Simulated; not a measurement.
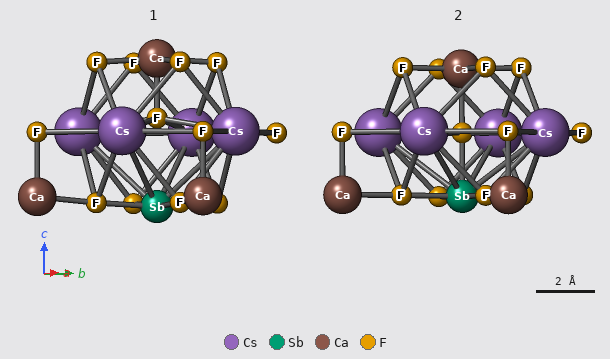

Two geometries of a defect cell of composition Cs$_{8}$SbCa$_{7}$F$_{23}$, drawn at one scale. One is the start of a relaxation, the other its converged end. The picture is a ball-and-stick view of the atoms within 5.0 Å of the atom that moves most (axes of the cell of the calculation (origin shifted)), seen from a free direction.

These are results of DFT, PBEsol, PAW, plane waves, not measurements. (plane-wave cutoff 420 eV; k-point mesh 1 × 1 × 1; mesh shifted by (0.25, 0.25, 0.25); no spin polarisation; atoms relaxed in a fixed cell; force threshold 0.03 eV/Å; at most 80 steps)

Q: Which one is relaxed?

A: Structure 1 is the relaxed one. The energy falls by 1.393 eV per cell of the calculation in 5 accepted moves (6 points after the start). The largest force component goes from 3.2 to 0.03 eV/Å. 1 step only repeated the SCF at the same geometry. The atom that moves furthest is an F atom (0.52 Å along +c). By element the largest moves are F 0.52 Å, Ca 0.36 Å, Sb 0.36 Å, Cs 0.20 Å. The cell doesn't change. Some distances before and after: F–Sb 2.228 → 3.103 Å, Ca–Sb 4.519 → 3.801 Å, Cs–F 3.124 → 3.290 Å, Cs–F 3.196 → 3.038 Å. Bond angles that change, for instance: Cs–F–Cs 179.2° → 162.1°, Cs–F–Cs 178.4° → 161.9°, Cs–F–Ca 88.8° → 98.7°.

The PBEsol relaxation behind this (39 atoms in its input) needed 15 s (wall time) on 8 threads of Intel Xeon 6975P-C. Launch command: `dft run in.yaml --threads 8 --pin off --max-ram 13300MiB --runs-dir r --events-out ev --progress --plain`. The host was shared, and the program was a development build.
